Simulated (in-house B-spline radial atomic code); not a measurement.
System: Np⁹⁰⁺ (Z = 93, 3 electrons), configuration [He] 2s1 (high spin). Theory: scalar-relativistic (spin-free one-electron X2C) BHandHLYP, spin-polarised, spherical fractional occupations, Fermi nucleus, basis-set limit (computed with an in-house B-spline radial code). Radial functions and radii carry no picture-change correction.

```
Z = 93
electrons = 3.0
configuration = [He] 2s1
hamiltonian = x2c
method = bhandhlyp
spin_polarised = True
nucleus = fermi
rms_radius = 5.743554869145866
mass_number = 237
atomic_mass = 237.04817164
speed_of_light = 137.035999084
```

Wanted: the number of electrons inside radius r (solid) and the radial density 4πr²ρ (dashed).

The count levels off at 3 electrons. Half of them lie within 0.0156 bohr, 90 % within 0.0633 bohr and 99 % within 0.103 bohr. The radial density has a minimum at 0.037 bohr, where the count stands at 2.2; this parts the shells that the density resolves.

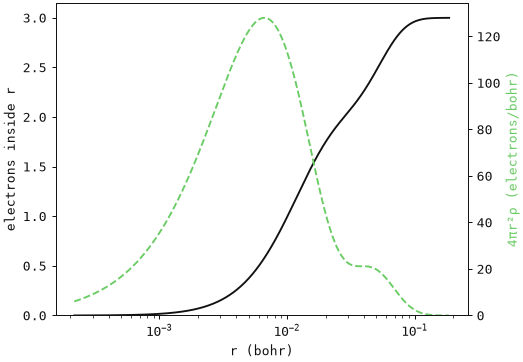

The calculation behind this took 0.14 s of wall time on one thread (processor not recorded).
